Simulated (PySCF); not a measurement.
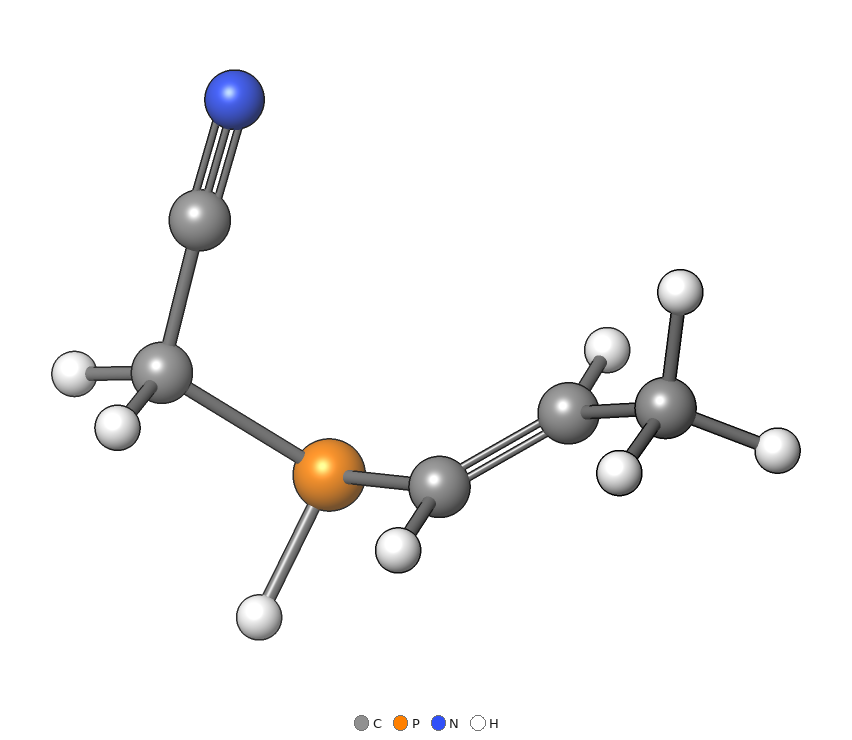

A ball-and-stick model of a molecule. Multiple sticks mark multiple bonds (one Kekulé form).

> What is the molecular formula?

C5H8NP, 15 atoms: 5 carbon, 8 hydrogen, 1 nitrogen and 1 phosphorus.

> Describe its rings.

It has no ring.

> How many bonds of each kind are drawn?

7 C–H, 3 C–C, 2 C–P, 1 C–N, 1 P–H.

> Give a SMILES string for it.

C/C=C/PCC#N

More results for the same structure follow; atom numbers are the same in all pictures, views and colours differ. The geometry was computed by an optimisation with PBE0-D3(BJ)/def2-SVP. No frequency run is at hand to confirm it as a minimum.

**Shape**

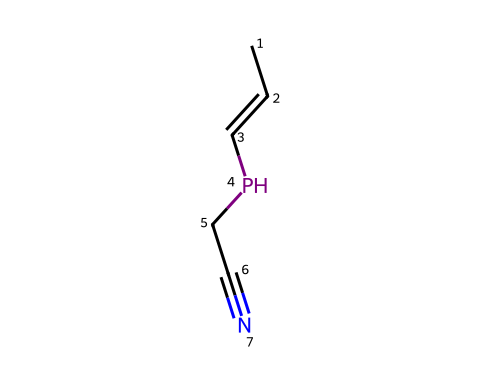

Skeletal drawing with numbered atoms; wedges and dashes mark any stereocentres. The configuration is that of a computed structure (PBE0-D3(BJ)/def2-SVP).

> Assign CIP descriptors.

C2=C3: E.

**Electronic properties**

No frequency run is at hand to confirm it as a minimum. Level of theory: B3LYP/pcSseg-1, gas phase (PySCF 2.14.0).

> Give the dipole moment at this level.

3.65 D.

> What is the HOMO–LUMO gap?

6.40 eV.

> Estimate the HOMO energy (Kohn–Sham orbital).

−7.22 eV.

**Excitation**

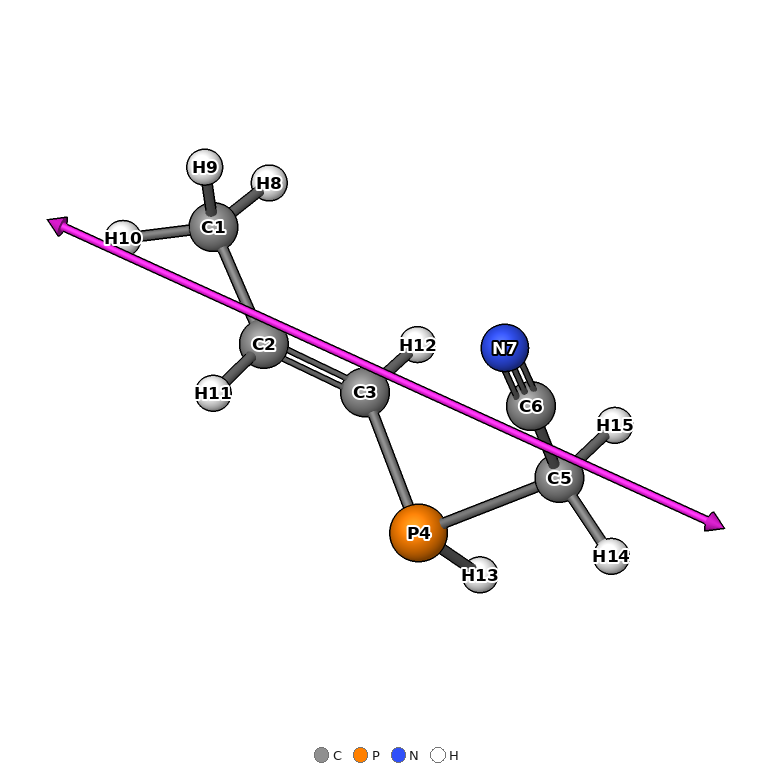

The double arrow shows the direction of the transition dipole to excited singlet state 3 (its length means nothing). No frequency run is at hand to confirm it as a minimum. Properties computed with TDDFT B3LYP/def2-SVPD, vertical, gas phase, core orbitals frozen in the response (PySCF 2.14.0).

> How is the transition polarised?

Close to the long direction C1···C5.

> Give its energy, strength and character.

6.44 eV (192 nm), oscillator strength 0.24, of mixed character, with the largest part HOMO−1 → LUMO (weight 0.47); transition dipole 3.16 D.

**Core levels**

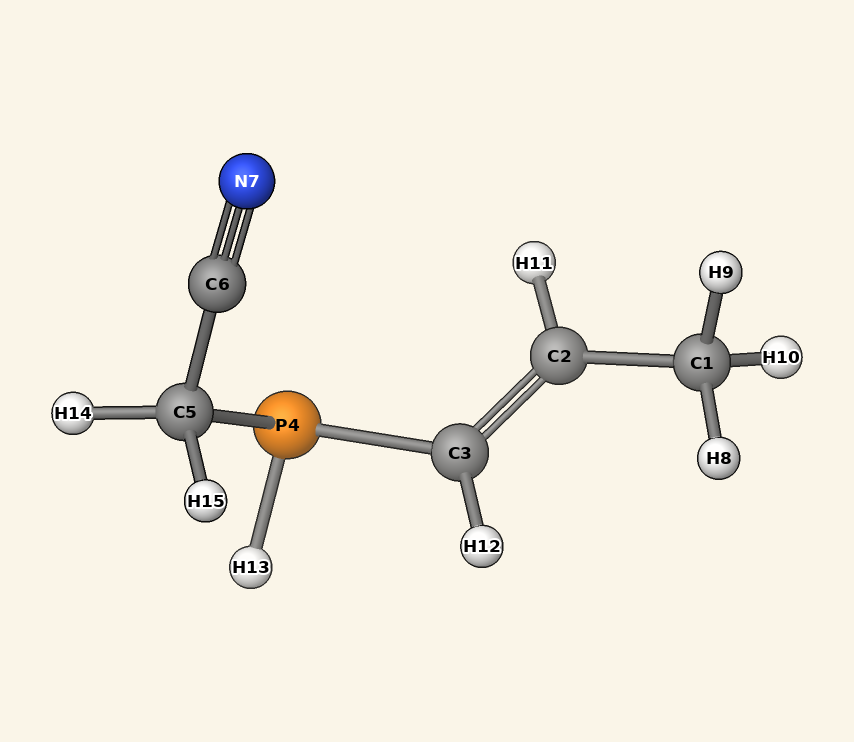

No frequency run is at hand to confirm it as a minimum. Level of theory: delta-SCF UKS SCAN, pcX-2 on the ionised atom, pcseg-1 elsewhere, spin-free X2C (PySCF 2.14.0).

Give the core-electron binding energies (to vacuum; p and d levels without spin–orbit splitting) of C1 1s, C2 1s, C3 1s, P4 1s, P4 2p, C5 1s, C6 1s, N7 1s.

```
atom  level  binding energy (eV)
  C1     1s                291.1
  C2     1s                290.8
  C3     1s                290.3
  P4     1s               2150.3
  P4     2p                137.0
  C5     1s                291.9
  C6     1s                292.1
  N7     1s                404.8
```

**Polarisability**

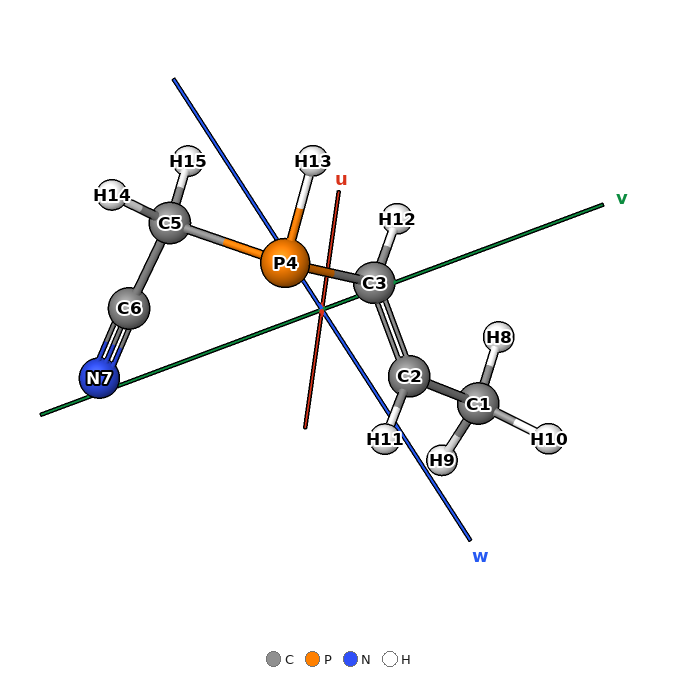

The lines u, v and w are the principal axes of the static dipole polarisability. No frequency run is at hand to confirm it as a minimum. Level of theory: B3LYP/def2-SVPD in chloroform (IEF-PCM) (PySCF 2.14.0).

> Along which axis is the molecule most polarisable, and along which least?

Most along w, least along u.

> Give the three principal values.

u 94.7, v 115.0, w 141.4 bohr³; mean 117.0, anisotropy 40.6 bohr³.

Time and hardware: 5 timed runs behind this (inputs of 15 atoms) took 18 s to 2.5 min of wall time each (median 55 s), on one thread of Arm Neoverse V2. For example: B3LYP/pcSseg-1 NMR shielding, 18 s; PBE0-D3(BJ)/def2-SVP geometry optimisation, 55 s; TDDFT B3LYP/def2-SVPD (2 runs), 32 s to 2.5 min each. This isn't a like-for-like benchmark. The hosts were shared with other jobs, which can slow a run.
